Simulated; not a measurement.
# CH$_{3}$F$_{2}$NSi (SMILES C=N[SiH](F)F): what the fields show

Input

```
crystal:
  periodic: [false, false, false]
  atoms:
    - { symbol: C, position_ang: [0.4294, 1.3307, 0.1468] }
    - { symbol: "N", position_ang: [-0.7004, 0.6907, -0.0378] }
    - { symbol: Si, position_ang: [-0.4996, -1.0255, -0.1397] }
    - { symbol: F, position_ang: [0.609, -1.3028, -1.3456] }
    - { symbol: F, position_ang: [0.235, -1.4944, 1.2213] }
    - { symbol: H, position_ang: [0.312, 2.4904, 0.1996] }
    - { symbol: H, position_ang: [1.4281, 0.958, 0.23] }
    - { symbol: H, position_ang: [-1.7212, -1.7043, -0.3305] }
basis:
  gaussian: { orbitals: def2-SVP }
hamiltonian:
  xc: pbe0
  dispersion: d4
relax:
  f_tol: 0.015
  max_steps: 40
output:
  orbitals: {}
```

Run with:

```sh
dft run input.yaml --threads 1 --pin off --max-ram 2048MiB --backend cpu --events-out ev --progress --plain --runs-dir out
```

The fields are those of the relaxed geometry.

These are results of an electronic-structure code, RKS PBE0-D4/def2-SVP, not measurements.

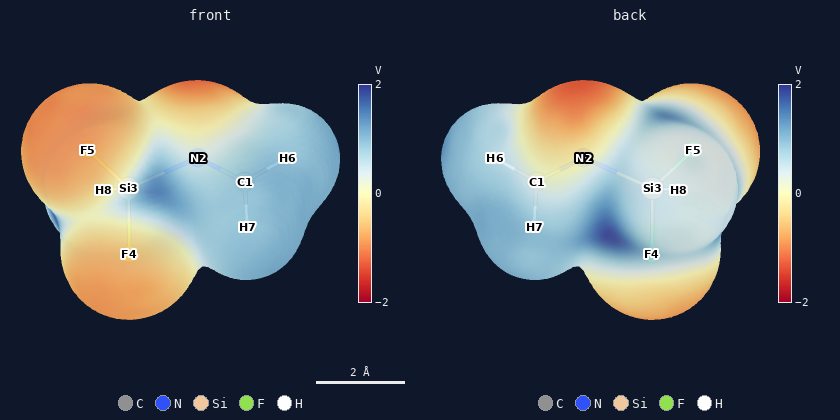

Figure 1. The electrostatic potential painted on the density surface at 0.002 e/bohr³, seen from the front and from behind; the colour scale runs from red (negative) to blue (positive).

Where is the surface potential most negative and most positive?

Answer. The most negative region (about −1.3 V, or −30 kcal/mol for a unit charge) lies over N2, the most positive (about +1.8 V, or +42 kcal/mol for a unit charge) over Si3. N2 is a likely acceptor of a hydrogen bond.

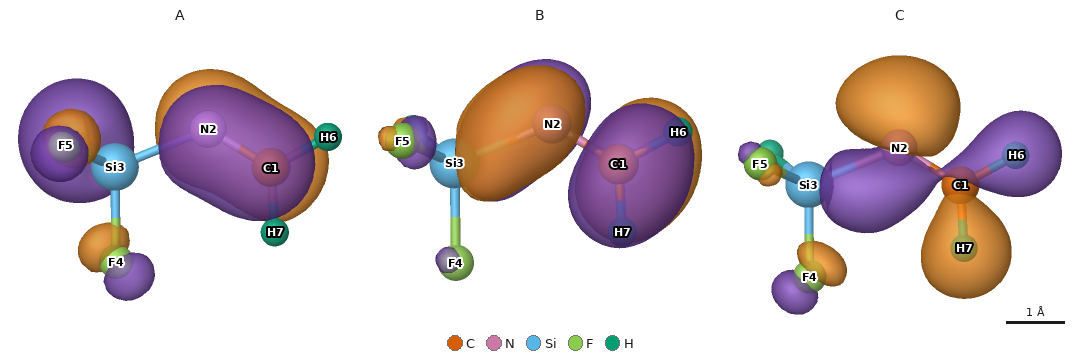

Figure 2. Three frontier orbitals at ±0.1 Å⁻³ᐟ² (orange and purple are the two phases), in no order.

Order the three orbitals by energy and name them.

Answer. A is the HOMO−1 (−10.16 eV). It lies mainly on N2 (about 35 %), C1 (about 25 %), H8 (about 15 %) and Si3 (about 15 %). C is the HOMO (−7.71 eV). Its weight (Hirshfeld) is mainly on N2 (about 60 %), C1 (about 15 %), Si3 (about 10 %), H7 (about 10 %) and H6 (about 5 %). B is the LUMO (−1.45 eV). It lies mainly on C1 (about 45 %), N2 (about 30 %) and Si3 (about 10 %); π-antibonding (π*) across C1–N2.

What is the HOMO–LUMO gap?

Answer. 6.26 eV between the orbital energies.

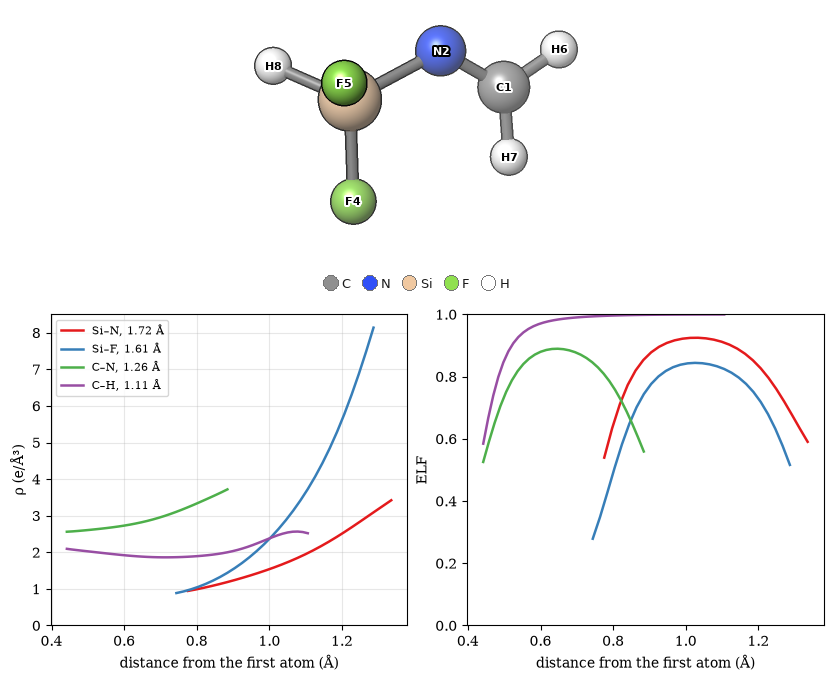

Figure 3. Electron density and electron localisation function along straight lines between neighbouring atoms. The curves leave out the atomic cores. The structure is drawn too.

What can be read from the curves?

Answer. Si–N (1.72 Å): ρ at the midpoint is about 1.1 e/Å³; the ELF peaks at about 0.90 between the atoms; a shared but strongly polarised pair.
Si–F (1.61 Å): the density is about 1.1 e/Å³ at the midpoint; the ELF peaks at about 0.85 in the valence shell of F, 0.6 Å from its nucleus, and is about 0.50 at the midpoint.
C–N (1.26 Å): ρ is about 2.8 e/Å³ halfway; the ELF peaks at about 0.90 between the atoms: a multiple bond.
C–H (1.11 Å): ρ is about 2 e/Å³ halfway; the ELF climbs to about 1 towards the hydrogen, as it does in any bond to H; an ordinary covalent bond to hydrogen.

Time and hardware: the PBE0-D4/def2-SVP relaxation behind this (8 atoms in its input) took 91 s on one thread of Arm Neoverse N1. The host was shared, so the time is rough. The program was a development build.
